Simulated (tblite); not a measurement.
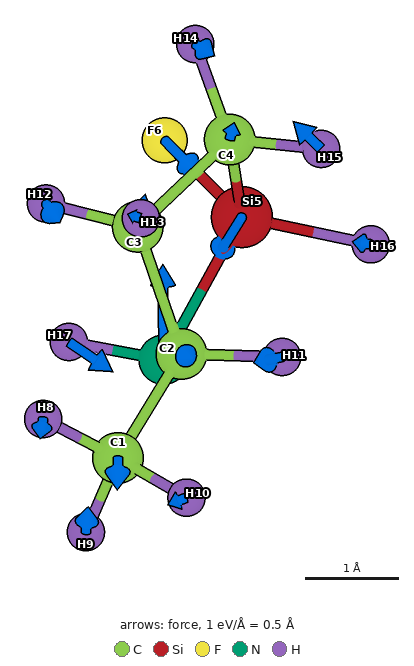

Starting geometry of C4H10FNSi with the computed forces as blue arrows. Style: ball-and-stick. Shown from a free direction.

Level of theory: tblite 0.8.0, GFN2-xTB geometry optimisation, gas phase. 

> What follows when this structure is relaxed?

It isn't relaxed: the largest force vector, on the N atom, is 2.14 eV/Å. The final displacements follow the starting forces only in part (cosine between the two patterns 0.30). The atom that moves furthest after the best rigid fit is an H atom (1.50 Å). By element the largest moves are H 1.50 Å, F 0.53 Å, C 0.37 Å, N 0.24 Å, Si 0.21 Å. Among the contacts that change: N–Si 1.814 → 1.705 Å, F–Si 1.682 → 1.618 Å, H–N 1.048 → 1.006 Å, C–Si 1.867 → 1.894 Å. Bond angles that change, for instance: Si–N–H 105.7° → 126.5°, C–N–Si 98.4° → 114.9°, C–N–H 104.0° → 114.7°. Among other motions, torsion angles change about C–C by about 55°, C–C by about 25°. Over 108 geometry steps the energy falls by 91.6 kJ/mol. Cost: 2.1 s on 1 thread of Intel(R) Xeon(R) Processor @ 2.50GHz (shared host).
